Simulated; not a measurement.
# AlN (P6_3mc): the host for defect calculations

Aim: the runs on the perfect crystal AlN (P6_3mc) that a defect calculation needs first.

Main program and level: unnamed code; plane-wave PAW DFT, LDA; single point of the host's primitive cell on a dense mesh, in the first sound run; inputs show where later runs differ.

### 1. Starting point

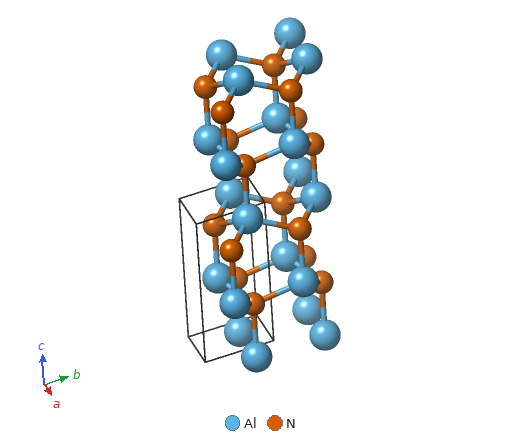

The starting structure, seen from a free direction (aluminium blue, nitrogen orange). 2×2×2 cells are drawn. Some periodic images of atoms are drawn too.

### 2. Primitive cell on a dense mesh

A dense mesh gives the host's converged energy, against which the supercell's sampling is tested.

File dense/input.yaml:

```yaml
crystal:
  lattice:
    - [3.0887711409, 0.0, 0.0]
    - [-1.5443855704, 2.6749542745, 0.0]
    - [0.0, 0.0, 4.9432714517]
  atoms:
    - { symbol: Al, position: [0.6666666667, 0.3333333333, 0.4970075495] }
    - { symbol: Al, position: [0.3333333333, 0.6666666667, 0.9970075495] }
    - { symbol: "N", position: [0.3333333333, 0.6666666667, 0.3789924505] }
    - { symbol: "N", position: [0.6666666667, 0.3333333333, 0.8789924505] }
basis:
  ecutwfc: 420
  xc_grid: 2
hamiltonian:
  xc: lda
kpoints:
  mp_grid: { grid: [10, 10, 6] }
scf:
  occupations: { method: fermi_dirac, width: 0.01 }
  max_iter: 80
```

Launch:

```bash
dft run input.yaml --threads 4 --pin off --max-ram 14131MiB --backend cpu --events-out ev --progress --plain --runs-dir out
```

Numbers of over 12 decimals in the logs are rounded to 6 here.

The log of the run:

```text
Engine: dft, aarch64-unknown-linux-gnu
Pseudopotentials: kind: paw
Pseudopotential: Al, paw, valence charge 3, recommended cutoff 420 eV (normal), Al.paw
Pseudopotential: N, paw, valence charge 5, recommended cutoff 420 eV (normal), N.paw
Functional definition: SPW92
  exchange = slater_x
  correlation = pw_c
Crystal: 4 atoms, lattice volume = 40.843 Å³
Basis set: ecut = 420 eV, 785 PW (Γ), exchange–correlation on 48×48×72 points (8 copies of the dense FFT grid, shifted against one another)
Bands: 12, of which v1, the nominal top of the filled ones, is band 8 counted from 1 (7 counted from 0)
Symmetry: 12 space group operations
Space group: P63mc (ITA 186), of the structure as read, at distance tolerance 3.4e-5 Å
k-points: 56 of 600 (time reversal used)
Non-local potential: Al, projectors of the file, l = 0: 2, l = 1: 2, l = 2: 1
Non-local potential: N, projectors of the file, l = 0: 2, l = 1: 2, l = 2: 1
PAW form: soft (Blöchl's): semilocal exchange-correlation on the pseudo side does not see the compensation charge
PAW frozen core: Al, regenerated for the run's functional, and the local potential with it (the file was generated under x = pbe(κ = 0.804, μ = 0.219515), c = pbe(β = 0.066725))
PAW frozen core: N, regenerated for the run's functional, and the local potential with it (the file was generated under x = pbe(κ = 0.804, μ = 0.219515), c = pbe(β = 0.066725))
PAW one-centre angular grid: Al, 110 points (default); XC on 64 Gauss nodes
PAW one-centre angular grid: N, 110 points (default); XC on 64 Gauss nodes
Initial density: superposition of atomic densities (neutral atoms: chi_scale 0, normalization atom), corrected by the library's trained network
Initial wavefunctions: pseudopotential atomic-orbital guess
Functional: x = slater, c = lda
SCF iter   1: F=—  HF=-1779.727153 eV  |F-HF|=—  |Δ(HF+E_count)|=         —  Δρ=9.42e-3  dr2=4.12e-2  ethr=1.77e-3  ⟨swp⟩=6.3  Hψ=4664  notcnv=0
preconditioner: auto → none  [insulator: Δε(μ)=4.339 eV  Ē_g=13.076 eV  σ=0.010 eV  W_gap=1.00  n_scr=2 (ndim 8)  ℏωp=23.2 eV  f_vac=0.000  D(μ)=0.00/eV (n_scr^D=0)  ε∞_Penn≈4.2]
SCF iter   2: F=—  HF=-1779.714880 eV  |F-HF|=—  |Δ(HF+E_count)|=   1.23e-2  Δρ=2.55e-3  dr2=1.43e-3  ethr=2.58e-4  ⟨swp⟩=3.0  Hψ=1629  notcnv=0
SCF iter   3: F=—  HF=-1779.714327 eV  |F-HF|=—  |Δ(HF+E_count)|=   5.54e-4  Δρ=8.63e-4  dr2=1.33e-4  ethr=8.96e-6  ⟨swp⟩=2.5  Hψ=1011  notcnv=0
SCF iter   4: F=—  HF=-1779.714269 eV  |F-HF|=—  |Δ(HF+E_count)|=   5.81e-5  Δρ=2.55e-5  dr2=1.20e-7  ethr=8.29e-7  ⟨swp⟩=2.0  Hψ=1062  notcnv=0
SCF iter   5: F=—  HF=-1779.714267 eV  |F-HF|=—  |Δ(HF+E_count)|=   1.38e-6  Δρ=5.54e-6  dr2=7.92e-9  ethr=7.52e-10  ⟨swp⟩=2.0  Hψ=1120  notcnv=0
SCF iter   6: F=-1779.714267 eV  HF=-1779.714267 eV  |F-HF|=1.07e-11  |Δ(HF+E_count)|=   2.37e-9  Δρ=5.74e-7  dr2=7.23e-11  ethr=4.95e-11  ⟨swp⟩=1.0  Hψ=1893  notcnv=0
SCF 1 converged in 6 iterations: F = -1779.714267 eV  dr2 = 7.23e-11
  greatest PAW one-centre occupation: 0.782 electrons in one spin orbital (limit 2), on the N atom at site 3 (counted from 0), in its partial waves of l = 0
SCF converged after 6 iterations
Free energy (F): -1779.714267 eV
Harris-Foulkes:  -1779.714267 eV  (|F-HF|=1.07e-11)
Internal energy: -1779.714267 eV  (E = F + TS)
E sigma→0 (E₀):  -1779.714267 eV
Fermi energy:    9.310207 eV
--- Per-component energies (eV) ---
  E_band       = 29.472058
  E_kinetic    = 319.537608
  E_local      = -445.261084  (includes V_loc(G=0)·N_el)
  E_nonlocal   = 115.278039
  E_hartree    = 152.625619
  E_xc         = -201.677573
  E_vxc        = -215.783247  (∫ρ·V_xc dr)
  E_paw        = -1124.219362  (= ΣΔE_a)
  E_vpaw       = -49.550755  (= ΣTr[D̂ρ^β])
  E_aug_tail   = 0.000182  (compensation charges beyond the density's cutoff)
  E_ewald      = -596.269217
  E_core_change = 0.271521  (= ΣΔE_core)
  E_smearing   = -0.000000  (= −TS)
  E_closure    = -0.000000  (closes the sum)
  Σ components = -1779.714267   (vs F -1779.714267, Δ=0.00e0)
```

Wall time 0.75 s (4 threads of Arm Neoverse V1, shared host); peak memory 0.3 GiB; 2.5 s of CPU time.

In the SCF lines HF is the Harris–Foulkes energy and dr2 the Hartree energy of the density residual, in eV; the loop may stop once dr2 is under the threshold and the program's other checks hold. Hψ counts applications of the Hamiltonian.

(Part 1 of 4 ends here.)

[Logs are printed without paths, hosts, clocks, repeated set-up lines and the standing remarks that a program may print on its own settings, such as how far it seeks lower states.]

[Hosts, paths, dates, database ids (printed as entryN), source tags and the programs' standing remarks are cut or masked in the printed files.]

[Runs of the host that timed out are not shown.]

[For some hosts the program warned that the k-mesh of the response run may be too coarse for force constants and the static dielectric constant; such warnings are not always shown.]
